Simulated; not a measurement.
**Cu: single-point calculation**

- system: Cu (Im-3m, 1 atom in the cell)
- method: DFT, LDA, plane waves, PAW, no spin polarisation

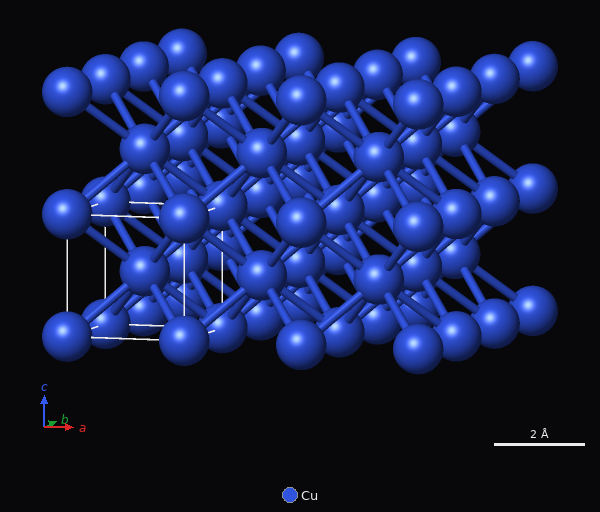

The input geometry (ball-and-stick view of the cell 2 times as large as that of the calculation, set on its symmetry axes, repeated 3 × 3 × 2, seen slightly off an axis). An atom can appear more than once, as a periodic image. Near neighbours in the periodic cell (some may lie outside the picture): Cu has 8 Cu at 2.38 Å.

Input file:
```yaml
crystal:
  lattice:
    - [-1.3744329302, 1.3744329302, 1.3744329302]
    - [1.3744329302, -1.3744329302, 1.3744329302]
    - [1.3744329302, 1.3744329302, -1.3744329302]
  atoms:
    - { symbol: Cu, position: [0.0, 0.0, 0.0] }
kpoints:
  mp_grid: { grid: [19, 19, 19] }
scf:
  occupations: { method: fermi_dirac, width: 0.08 }
  mixing: { algorithm: broyden, beta: 0.2, preconditioner: local_kerker }
hamiltonian:
  xc: lda
  pseudopotentials: { kind: paw }
output:
  forces: true
  stress: true
  eigenvalues: true
  populations: true
  write_density: true
  write_potential: true
  elf: true
  volumetric_format: npy
```

Run as:
```bash
dft run input.yaml --threads 1 --pin off --max-ram 2048MiB --backend cpu --events-out ev --progress --plain --runs-dir out
```

Output:
```
Engine: dft, aarch64-unknown-linux-gnu
Pseudopotentials: kind: paw
Pseudopotential: Cu, paw, valence charge 19, recommended cutoff 420 eV (normal), Cu.paw
Functional definition: SPW92
  exchange = slater_x
  correlation = pw_c
Crystal: 1 atoms, lattice volume = 10.386 Å³
Basis set: ecut = 420 eV, 201 PW (Γ)
Bands: 14, of which v1, the nominal top of the filled ones, is band 10 counted from 1 (9 counted from 0)
Symmetry: 48 space group operations
Space group: Im-3m (ITA 229), of the structure as read, at distance tolerance 2.2e-5 Å
k-points: 220 of 6859
Non-local potential: Cu, projectors of the file, l = 0: 3, l = 1: 2, l = 2: 3, l = 3: 1
PAW form: soft (Blöchl's): semilocal exchange-correlation on the pseudo side does not see the compensation charge
PAW frozen core: Cu, regenerated for the run's functional, and the local potential with it (the file was generated under x = pbe(κ = 0.804, μ = 0.2195149727645171), c = pbe(β = 0.06672455060314922))
PAW one-centre angular grid: Cu, 590 points (default); XC on 64 Gauss nodes
Initial density: superposition of atomic densities (neutral atoms: chi_scale 0, normalization atom), corrected by the library's trained network
Initial wavefunctions: pseudopotential atomic-orbital guess
Functional: x = slater, c = lda
SCF iter   1: F=—  HF=-6555.675177 eV  |F-HF|=—  |Δ(HF+E_count)|=         —  Δρ=2.35e-2  dr2=2.45e-2  ethr=1.77e-3  ⟨swp⟩=5.3  Hψ=15633  notcnv=0
SCF iter   2: F=—  HF=-6555.669210 eV  |F-HF|=—  |Δ(HF+E_count)|=   5.97e-3  Δρ=1.01e-2  dr2=3.99e-3  ethr=1.29e-4  ⟨swp⟩=2.1  Hψ=5744  notcnv=0  defer=42  κ⁻¹=1.0e0(r=1)
SCF iter   3: F=—  HF=-6555.668478 eV  |F-HF|=—  |Δ(HF+E_count)|=   7.32e-4  Δρ=2.82e-3  dr2=2.40e-4  ethr=2.10e-5  ⟨swp⟩=2.2  Hψ=4146  notcnv=0  defer=42  κ⁻¹=6.5e-4(r=2)
SCF iter   4: F=—  HF=-6555.668303 eV  |F-HF|=—  |Δ(HF+E_count)|=   1.75e-4  Δρ=2.23e-4  dr2=8.72e-7  ethr=1.26e-6  ⟨swp⟩=2.0  Hψ=4165  notcnv=0  defer=42  κ⁻¹=3.6e-7(r=3)
SCF iter   5: F=—  HF=-6555.668313 eV  |F-HF|=—  |Δ(HF+E_count)|=   1.00e-5  Δρ=8.85e-4  dr2=3.50e-5  ethr=5.26e-10  ⟨swp⟩=11.2  Hψ=27233  notcnv=0  κ⁻¹=1.7e-7(r=4)
SCF iter   6: F=—  HF=-6555.668317 eV  |F-HF|=—  |Δ(HF+E_count)|=   3.97e-6  Δρ=5.74e-5  dr2=1.33e-7  ethr=4.59e-9  ⟨swp⟩=2.7  Hψ=5533  notcnv=0  κ⁻¹=3.0e-8(r=5)
SCF iter   7: F=—  HF=-6555.668313 eV  |F-HF|=—  |Δ(HF+E_count)|=   3.83e-6  Δρ=8.26e-5  dr2=4.06e-7  ethr=5.26e-10  ⟨swp⟩=9.8  Hψ=25203  notcnv=0  κ⁻¹=6.9e-10(r=6)
SCF iter   8: F=—  HF=-6555.668313 eV  |F-HF|=—  |Δ(HF+E_count)|=   1.67e-7  Δρ=1.26e-5  dr2=4.52e-9  ethr=5.26e-10  ⟨swp⟩=5.4  Hψ=16674  notcnv=0  κ⁻¹=1.6e-10(r=7)
SCF iter   9: F=-6555.668313 eV  HF=-6555.668313 eV  |F-HF|=6.38e-10  |Δ(HF+E_count)|=   3.25e-9  Δρ=1.40e-6  dr2=4.94e-11  ethr=2.38e-11  ⟨swp⟩=8.0  Hψ=19296  notcnv=0
SCF 1 converged in 9 iterations: F = -6555.668313 eV  dr2 = 4.94e-11
  greatest PAW one-centre occupation: 1.000 electrons in one spin orbital (limit 2), on the Cu atom at site 0 (counted from 0), in its partial waves of l = 0
```

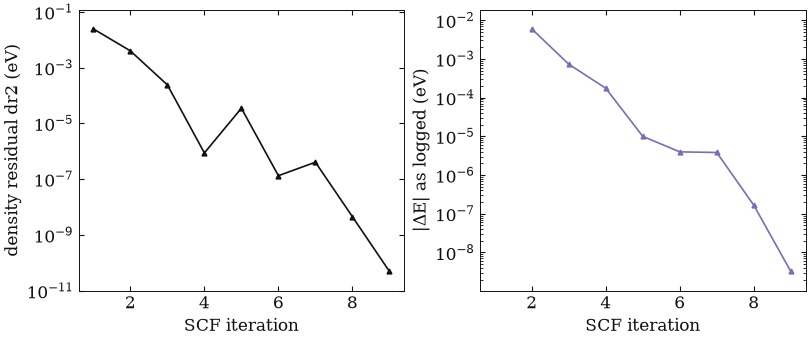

Convergence of the self-consistent field: density residual dr2 and size of the energy change against the SCF iteration. The residual falls unevenly and jumps up by a factor of two or more 2 times on the way down.

```
SCF converged after 9 iterations
Stability not checked: this state was not tested for a lower state beside it, because the mixer in use, unlike msr1, does not test its closes by its own steps (another_mixer; see scf.mixing.algorithm and scf.lower_state_search)
Free energy (F): -6555.668313 eV
Harris-Foulkes:  -6555.668313 eV  (|F-HF|=6.38e-10)
Internal energy: -6555.663091 eV  (E = F + TS)
E sigma→0 (E₀):  -6555.665702 eV
Entropy (-TS):   -0.005222 eV (-5.222 meV/atom)
Fermi energy:    19.289853 eV
--- Per-component energies (eV) ---
  E_band       = -315.006868
  E_kinetic    = 302.353707
  E_local      = -3813.109940  (includes V_loc(G=0)·N_el)
  E_nonlocal   = 393.449578
  E_hartree    = 1684.728871
  E_xc         = -90.378440
  E_vxc        = -117.236025  (∫ρ·V_xc dr)
  E_paw        = -1592.151212  (= ΣΔE_a)
  E_vpaw       = -449.922312  (= ΣTr[D̂ρ^β])
  E_aug_tail   = 0.000242  (compensation charges beyond the density's cutoff)
  E_ewald      = -3441.005558
  E_core_change = 0.449660  (= ΣΔE_core)
  E_smearing   = -0.005222  (= −TS)
  E_closure    = -0.000000  (closes the sum)
  Σ components = -6555.668313   (vs F -6555.668313, Δ=0.00e0)
--- Forces (eV/Å), atoms counted from 1 ---
  atom   1  Cu     0.00000000     0.00000000     0.00000000
  max |Σ_I F_I| component: 1.52e-31 eV/Å
--- Stress (GPa, compression-positive) ---
       10.878607      -0.000000       0.000000
       -0.000000      10.878607      -0.000000
       -0.000000      -0.000000      10.878607
  P = ⅓ Tr σ = 10.8786 GPa (108.786 kbar)
--- Band table (eV; the first three rows and the last of 220) ---
  k-point 0: bands = ["-92.7972", "-50.5087", "-50.5087", "-50.5087", "8.8364", "15.7212", "15.7212", "15.7212", "16.9817", "16.9817", "45.7008", "45.7008", "45.7008", "50.1677"]
  k-point 1: bands = ["-92.7964", "-50.5138", "-50.5105", "-50.5086", "8.9541", "15.6962", "15.7200", "15.7718", "16.9565", "16.9837", "44.5224", "45.4254", "45.4584", "48.6150"]
  k-point 2: bands = ["-92.7941", "-50.5285", "-50.5157", "-50.5085", "9.3029", "15.6243", "15.7113", "15.9200", "16.8932", "16.9899", "41.9681", "44.4701", "44.9031", "46.6817"]
  k-point 219: bands = ["-92.7461", "-50.6479", "-50.6472", "-50.6472", "13.8538", "13.8575", "17.6368", "17.6368", "17.6618", "27.4584", "28.0599", "28.0599", "34.0483", "34.4032"]
--- Löwdin populations: 1 site ---
  site symbol       q [e]
     0     Cu     18.8299
  spilling = 0.008953 (of n_electrons = 19.000000)
```

File populations.tsv:
```
# site	symbol	l	j	q
# orbitals = lowdin
# n_electrons = 19.000000
# spilling = 0.008953
0	Cu	0_3S	-	1.995103
0	Cu	0_4S	-	1.043572
0	Cu	1_3P	-	5.998975
0	Cu	2_3D	-	9.792239
```

File rho_z.tsv:
```
# z_ang	rho[e/angstrom^3]
# format = dft-planar-average/11
# lattice	-1.374432930	1.374432930	1.374432930
# lattice	1.374432930	-1.374432930	1.374432930
# lattice	1.374432930	1.374432930	-1.374432930
# sites	1
# site	29	0.000000000	0.000000000	0.000000000
0.000000	4.988228e0
0.148787	4.424569e0
0.297573	3.151069e0
0.446360	1.913936e0
0.595147	1.088736e0
0.743934	6.432678e-1
0.892720	4.275011e-1
1.041507	3.360679e-1
1.190294	3.128420e-1
1.339081	3.360679e-1
1.487867	4.275011e-1
1.636654	6.432678e-1
1.785441	1.088736e0
1.934227	1.913936e0
2.083014	3.151069e0
2.231801	4.424569e0
```

File v_z.tsv:
```
# z_ang	v_es[eV]	v_tot[eV]
# format = dft-planar-average/11
# xc	lda
# density_cutoff_ev	1680
# datasets	Cu=:simpson_from_first_knot:soft:shift=-2679975
# lattice	-1.374432930	1.374432930	1.374432930
# lattice	1.374432930	-1.374432930	1.374432930
# lattice	1.374432930	1.374432930	-1.374432930
# sites	1
# site	29	0.000000000	0.000000000	0.000000000
0.000000	5.044431e-1	-1.446444e1
0.148787	1.011754e0	-1.378642e1
0.297573	2.532914e0	-1.179672e1
0.446360	5.033810e0	-8.635816e0
0.595147	8.334327e0	-4.600735e0
0.743934	1.195945e1	-2.647051e-1
0.892720	1.519176e1	3.567824e0
1.041507	1.736832e1	6.150710e0
1.190294	1.812558e1	7.052603e0
1.339081	1.736832e1	6.150710e0
1.487867	1.519176e1	3.567824e0
1.636654	1.195945e1	-2.647051e-1
1.785441	8.334327e0	-4.600735e0
1.934227	5.033810e0	-8.635816e0
2.083014	2.532914e0	-1.179672e1
2.231801	1.011754e0	-1.378642e1
```

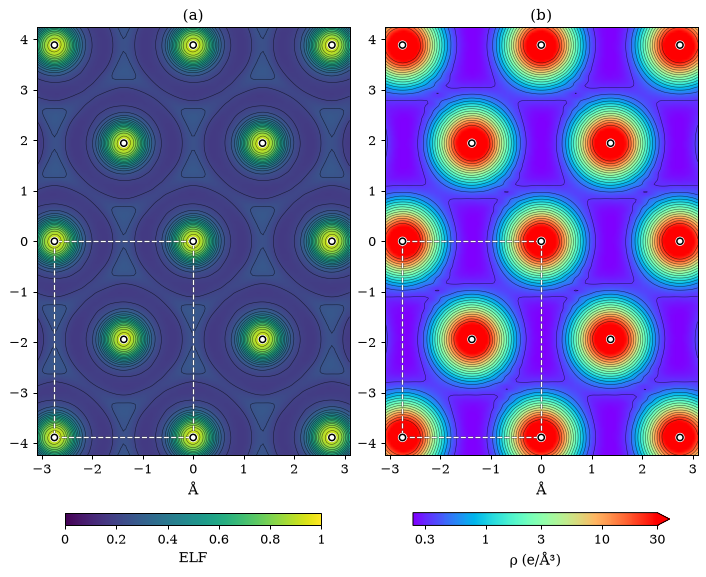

(a) electron localisation function; (b) valence pseudo-density on the (101̄) plane of the conventional cell. Circles mark the nuclei in the plane (Cu). The section cuts through Cu sites. Cu–Cu (2.38 Å): ρ is about 0.36 e/Å³ halfway; the ELF is about 0.20 at the midpoint; no shared electron pair. Away from the nuclei the density in this plane falls to 0.24 e/Å³ at its lowest. The strong features right at Cu lie inside the PAW spheres (semicore, d or f shells) and say nothing about bonding. The fields are those of the smooth PAW valence density.

Results in brief:

- outcome: converged
- space group (tolerance 0.01 Å): Im-3m (229)
- electrons treated: 19
- free energy: −6555.6683 eV
- Fermi energy: 19.290 eV
- pressure: 10.88 GPa
- largest force (length of the vector): under 0.001 eV/Å
- hardware: 1 thread of Arm Neoverse V2, 112 GiB of memory available, shared host
- wall time: 4 s
- peak memory: 0.29 GiB

Settings chosen away from the usual ones: scf.mixing.algorithm = "broyden", scf.mixing.beta = 0.2, scf.mixing.preconditioner = "local_kerker". The cell is under a pressure of 10.9 GPa at this level, so it is not at its equilibrium volume.
